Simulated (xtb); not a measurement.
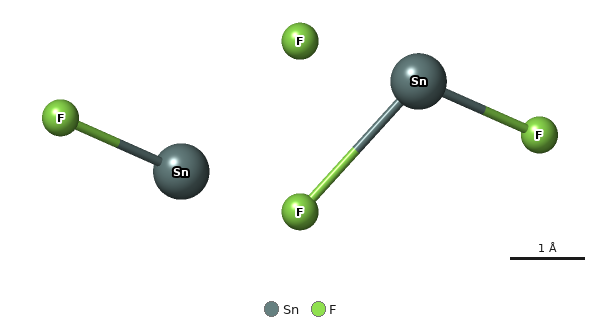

*The input geometry (ball-and-stick view, seen at a tilt). Sticks mark near contacts.*

Bond lengths as drawn: F–Sn 2.08 to 2.39 Å.

**Energy and gradient calculation of Sn2F4 (charge +1)**

System: Sn2F4 (Sn2(F)4), charge +1, multiplicity 2.
Method: GFN1-xTB (xtb 6.7.1).

The geometry is that of the parent species in another charge or spin state. The geometry comes from this level: GFN2-xTB.

## Input (coord)
```
$coord
     -0.112230834542      0.752980271618      3.576212204548  sn
     -3.654087818144     -0.273783520936      4.936966192369  f
      0.908580320720     -2.436707351399      0.541312048399  f
      0.114215046972     -0.750674805746     -3.578479875898  sn
      3.655164962035      0.270230835821     -4.936720527972  f
     -0.911622779781      2.437973467902     -0.539290041446  f
$end
```

## File .CHRG
```
1
```

## File .UHF
```
1
```

Hardware: 1 thread of Arm Neoverse N1, 98 GiB of memory available, shared host.

Launched with:
```bash
xtb coord --gfn 1 --grad --json --parallel 1 | tee run.log
```

## Output
```
* xtb version 6.7.1
   ID    Z sym.   atoms
    1   50 sn     1, 4
    2    9 f      2, 3, 5, 6

           -------------------------------------------------
          |                Calculation Setup                |
           -------------------------------------------------

          program call               : xtb coord --gfn 1 --grad --json --parallel 1
          coordinate file            : coord
          omp threads                :                     1

molecular fragmentation (1/2 indicates fragments):
111222
# atoms in fragment 1/2:     3     3
 fragment masses (1/2) :      156.71      156.71
CMA distance (Bohr)    :   6.817
constraining FC (au)   :  0.0500

           -------------------------------------------------
          |                 G F N 1 - x T B                 |
           -------------------------------------------------

      * Hamiltonian:
        H0-scaling (s, p, d)           1.850000    2.250000    2.000000
        zeta-weighting                 0.000000
      * Dispersion:
        s8                             2.400000
        a1                             0.630000
        a2                             5.000000
        s9                             0.000000
      * Repulsion:
        kExp                           1.500000
        rExp                           1.000000
      * Coulomb:
        alpha                          2.000000
        third order                    atomic
        anisotropic                    false
      * Halogen bond correction:
        rad-scale                      1.300000
        damping                        0.440000

          ...................................................
          :                      SETUP                      :
          :.................................................:
          :  # basis functions                  36          :
          :  # atomic orbitals                  34          :
          :  # shells                           14          :
          :  # electrons                        35          :
          :  # halogen bonds                     0          :
          :  max. iterations                   250          :
          :  Hamiltonian                  GFN1-xTB          :
          :  restarted?                      false          :
          :  GBSA solvation                  false          :
          :  PC potential                    false          :
          :  electronic temp.          300.0000000     K    :
          :  accuracy                    1.0000000          :
          :  -> integral cutoff          0.2500000E+02      :
          :  -> integral neglect         0.1000000E-07      :
          :  -> SCF convergence          0.1000000E-05 Eh   :
          :  -> wf. convergence          0.2000000E-04 e    :
          :  Broyden damping             0.4000000          :
          :  net charge                          1          :
          :  unpaired electrons                  1          :
          ...................................................

 iter      E             dE          RMSdq      gap      omega  full diag
   1    -25.1462945 -0.251463E+02  0.765E+00    6.21       0.0  T
   2    -25.0603100  0.859845E-01  0.505E+00    5.74       1.0  T
   3    -25.0485089  0.118012E-01  0.404E+00    4.92       1.0  T
   4    -24.9902603  0.582485E-01  0.343E+00    5.50       1.0  T
   5    -25.0219229 -0.316626E-01  0.311E+00    5.64       1.0  T
   6    -25.1657494 -0.143827E+00  0.705E-01    5.91       1.0  T
   7    -25.1734189 -0.766948E-02  0.141E-01    5.91       1.0  T
   8    -25.1735383 -0.119444E-03  0.867E-02    5.90       1.0  T
   9    -25.1736128 -0.744648E-04  0.527E-02    5.90       1.0  T
  10    -25.1736435 -0.307317E-04  0.359E-02    5.90       1.1  T
  11    -25.1736581 -0.146203E-04  0.769E-03    5.90       5.3  T
  12    -25.1736582 -0.753110E-07  0.798E-03    5.90       5.1  T
  13    -25.1736590 -0.751160E-06  0.171E-03    5.90      23.9  T
  14    -25.1736590 -0.322413E-07  0.573E-04    5.90      71.2  T
  15    -25.1736590 -0.414527E-08  0.126E-05    5.90    3241.7  T
  16    -25.1736590 -0.181899E-11  0.772E-06    5.90    5287.1  T

   *** convergence criteria satisfied after 16 iterations ***

         #    Occupation            Energy/Eh            Energy/eV
      -------------------------------------------------------------
         1        2.0000           -1.1807892             -32.1309
       ...           ...                  ...                  ...
        12        2.0000           -0.6993691             -19.0308
        13        2.0000           -0.6990207             -19.0213
        14        2.0000           -0.6960675             -18.9410
        15        2.0000           -0.6960030             -18.9392
        16        1.9999           -0.6949256             -18.9099
        17        1.9599           -0.6886995             -18.7405
        18        1.0402           -0.6826659             -18.5763 (HOMO)
        19                         -0.4657323             -12.6732 (LUMO)
        20                         -0.4497529             -12.2384
        21                         -0.4398267             -11.9683
        22                         -0.4237020             -11.5295
        23                         -0.4110082             -11.1841
       ...                                ...                  ...
        34                          0.0580274               1.5790
      -------------------------------------------------------------
                  HL-Gap            0.2169336 Eh            5.9031 eV
             Fermi-level           -0.6299403 Eh          -17.1415 eV

 SCC (total)                   0 d,  0 h,  0 min,  0.011 sec
 SCC setup                      ...        0 min,  0.000 sec (  0.980%)
 Dispersion                     ...        0 min,  0.000 sec (  0.281%)
 classical contributions        ...        0 min,  0.000 sec (  0.052%)
 integral evaluation            ...        0 min,  0.002 sec ( 18.076%)
 iterations                     ...        0 min,  0.005 sec ( 48.469%)
 molecular gradient             ...        0 min,  0.003 sec ( 30.393%)
 printout                       ...        0 min,  0.000 sec (  1.614%)

         :::::::::::::::::::::::::::::::::::::::::::::::::::::
         ::                     SUMMARY                     ::
         :::::::::::::::::::::::::::::::::::::::::::::::::::::
         :: total energy             -25.174621992260 Eh    ::
         :: gradient norm              0.081028223371 Eh/a0 ::
         :: HOMO-LUMO gap              5.903064818342 eV    ::
         ::.................................................::
         :: SCC energy               -25.173658998256 Eh    ::
         :: -> electrostatic           0.203446124061 Eh    ::
         :: repulsion energy           0.000884344447 Eh    ::
         :: dispersion energy         -0.001847338451 Eh    ::
         :: halogen bond corr.         0.000000000000 Eh    ::
         :: add. restraining           0.000000000000 Eh    ::
         :: total charge               1.000000000059 e     ::
         :::::::::::::::::::::::::::::::::::::::::::::::::::::

           -------------------------------------------------
          |                Property Printout                |
           -------------------------------------------------

    * Orbital Energies and Occupations

         #    Occupation            Energy/Eh            Energy/eV
      -------------------------------------------------------------
         1        2.0000           -1.1807892             -32.1309
       ...           ...                  ...                  ...
         6        2.0000           -0.9661072             -26.2891
         7        2.0000           -0.7153441             -19.4655
         8        2.0000           -0.7123576             -19.3842
         9        2.0000           -0.7106503             -19.3378
        10        2.0000           -0.7058068             -19.2060
        11        2.0000           -0.7005537             -19.0630
        12        2.0000           -0.6993691             -19.0308
        13        2.0000           -0.6990207             -19.0213
        14        2.0000           -0.6960675             -18.9410
        15        2.0000           -0.6960030             -18.9392
        16        1.9999           -0.6949256             -18.9099
        17        1.9599           -0.6886995             -18.7405
        18        1.0402           -0.6826659             -18.5763 (HOMO)
        19                         -0.4657323             -12.6732 (LUMO)
        20                         -0.4497529             -12.2384
        21                         -0.4398267             -11.9683
        22                         -0.4237020             -11.5295
        23                         -0.4110082             -11.1841
        24                         -0.4054550             -11.0330
        25                         -0.2852526              -7.7621
        26                         -0.2845400              -7.7427
        27                         -0.2827324              -7.6935
        28                         -0.2733322              -7.4377
        29                         -0.2276525              -6.1947
       ...                                ...                  ...
        34                          0.0580274               1.5790
      -------------------------------------------------------------
                  HL-Gap            0.2169336 Eh            5.9031 eV
             Fermi-level           -0.6299403 Eh          -17.1415 eV

  Mulliken/CM5 charges         n(s)   n(p)   n(d)
     1      1.11012  1.14743   1.997  0.577  0.316
     2     -0.26042 -0.27979   1.871  5.389  0.000
     3     -0.34958 -0.36747   1.894  5.456  0.000
     4      1.11024  1.14754   1.997  0.577  0.316
     5     -0.26075 -0.28021   1.871  5.390  0.000
     6     -0.34961 -0.36750   1.894  5.456  0.000

Wiberg/Mayer (AO) data.
largest (>0.10) Wiberg bond orders for each atom

 ---------------------------------------------------------------------------
     #   Z sym  total        # sym  WBO       # sym  WBO       # sym  WBO
 ---------------------------------------------------------------------------
     1  50      1.600 --     2      0.775     6      0.405     3      0.405
     2   9      0.981 --     1      0.775
     3   9      1.064 --     1      0.405     4      0.404
     4  50      1.600 --     5      0.778     3      0.404     6      0.403
     5   9      0.982 --     4      0.778
     6   9      1.064 --     1      0.405     4      0.403
 ---------------------------------------------------------------------------

Topologies differ in total number of bonds
Writing topology from bond orders to xtbtopo.mol

 dipole moment from electron density (au)
     X       Y       Z
   0.0017   0.0041  -0.0005  total (Debye):    0.011

           -------------------------------------------------
          | TOTAL ENERGY              -25.174621992260 Eh   |
          | GRADIENT NORM               0.081028223371 Eh/α |
          | HOMO-LUMO GAP               5.903064818342 eV   |
           -------------------------------------------------

------------------------------------------------------------------------
------------------------------------------------------------------------
 total:
 *  cpu-time:     0 d,  0 h,  0 min,  0.019 sec
 * ratio c/w:     0.988 speedup
 SCF:
 *  cpu-time:     0 d,  0 h,  0 min,  0.011 sec
 * ratio c/w:     0.984 speedup
```

## Key numbers

- outcome: converged
- electrons treated: 35
- total energy: −25.174622 hartree
- dispersion energy: −0.001847 hartree
- basis functions: 36
- largest force: 2.085 eV/Å
- peak memory: 0.072 GiB
